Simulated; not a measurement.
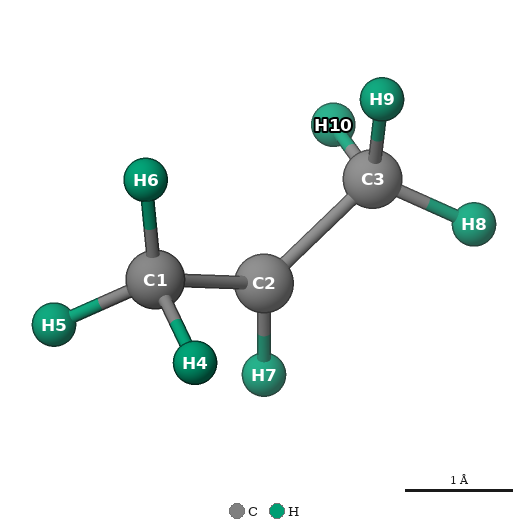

The view is orthographic, and the bar gives the scale. State: charge +1, singlet. Computed geometry: PBE0-D4/def2-TZVP optimisation. No frequency run is at hand to confirm it as a minimum.

Write Cartesian coordinates in Å in the frame of the picture: x to the right, y up, z towards the viewer, origin at the mean of the atomic positions.

```xyz
10
C3H7
C   -1.02  -0.34   0.70
C    0.00  -0.38  -0.30
C    1.02   0.60  -0.49
H   -0.65  -1.12   1.41
H   -1.97  -0.76   0.36
H   -1.11   0.59   1.25
H    0.00  -1.23  -0.98
H    1.97   0.18  -0.82
H    1.11   1.35   0.30
H    0.65   1.11  -1.42
```

The PBE0-D4/def2-TZVP relaxation behind this (10 atoms in its input) took 26 s of wall time on 2 threads of Arm Neoverse V2. The host was shared with other jobs. The program was a development build.
